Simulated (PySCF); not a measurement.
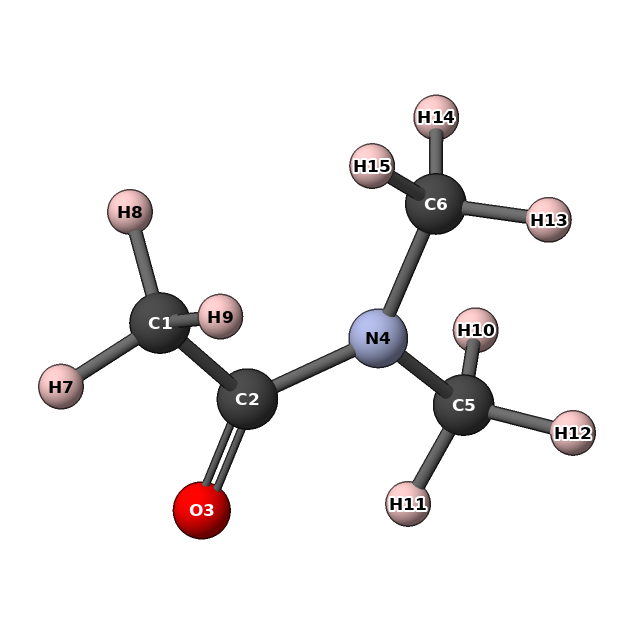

The questions are on isotropic NMR shieldings of the C atoms. The geometry was computed by an optimisation with PBE0-D3(BJ)/def2-TZVP. No frequency run is at hand to confirm it as a minimum. Properties computed with GIAO B97-2/pcSseg-2 NMR shielding, non-relativistic, gas phase (PySCF 2.14.0).

Give the isotropic NMR shieldings of the C atoms atom by atom.

```csv
atom,σ (ppm)
C1,161.8
C2,12.7
C5,151.5
C6,146.5
```

Run time: the B97-2/pcSseg-2 NMR shielding run behind this (15 atoms in its input) took 29 s of wall time on one thread of AMD EPYC 9R45, with a peak memory of 1.4 GiB. The host was shared with other jobs, which can slow a run.
